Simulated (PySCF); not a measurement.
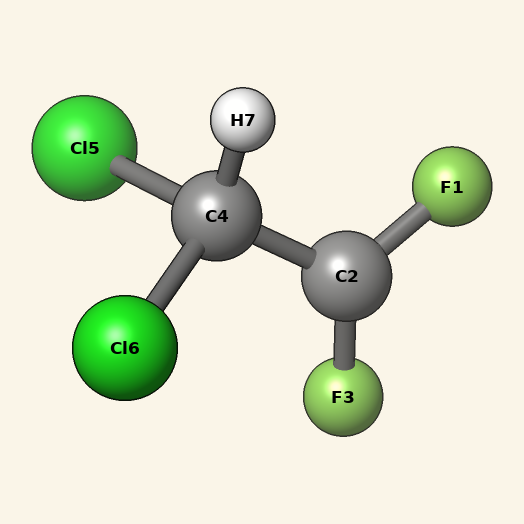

Charge 0, doublet. The computed structure is the end point of a GFN2-xTB optimisation. No frequency run is at hand to confirm it as a minimum. Level of theory: UKS B3LYP, pcH-1 on C Cl F H, non-relativistic (PySCF 2.14.0). Fermi-contact and spin-dipolar terms alone, no spin-orbit part.

Which nucleus has the largest dipolar (anisotropic) hyperfine coupling?

19F at F1: principal values −230.4, −199.7, 430.1 MHz.

List the isotropic and dipolar parts for the nuclei with the largest dipolar parts, one of each equivalent set.

| atom | isotope | a_iso (MHz) | dipolar part (MHz) |
| --- | --- | --- | --- |
| F1 | 19F | 183.2 | −230.4, −199.7, 430.1 |
| F3 | 19F | 178.7 | −224.9, −194.6, 419.5 |
| C2 | 13C | 242.6 | −78.4, −78.3, 156.7 |
| Cl5 | 35Cl | 26.3 | −27.7, −25.8, 53.6 |
| H7 | 1H | 5.1 | −7.5, −3.3, 10.8 |
| C4 | 13C | 44.6 | −7.4, −1.6, 9.0 |
| Cl6 | 35Cl | 6.8 | −5.0, −3.8, 8.8 |

The PySCF run behind this (7 atoms in its input) needed 30 s of wall time on one thread of Arm Neoverse V2, with a peak memory of 0.68 GiB. The host was shared with other jobs.
